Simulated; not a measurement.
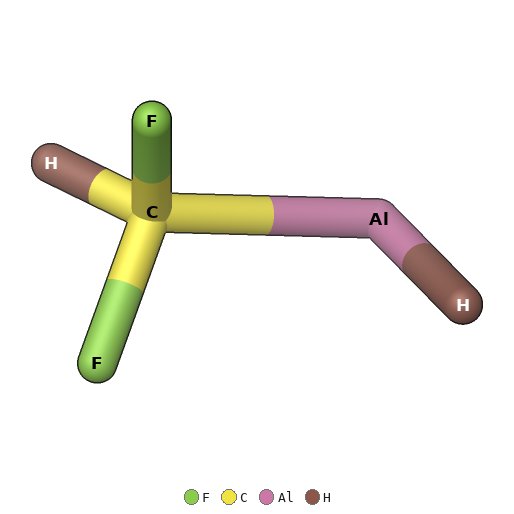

Charge −1, singlet. Computed geometry: PBE0-D4/def2-TZVPD optimisation. No frequency run is at hand to confirm it as a minimum. Level of theory: RHF-CCSD(T), frozen core/def2-TZVPPD.

Computed properties:

The species is CH₂AlF₂⁻.
- T1 diagnostic: 0.015

Run time: the CCSD(T)/def2-TZVPPD run behind this (6 atoms in its input) took 77 s of wall time on 2 threads of Arm Neoverse V1. The host was shared, so the time is rough. The program was a development build.
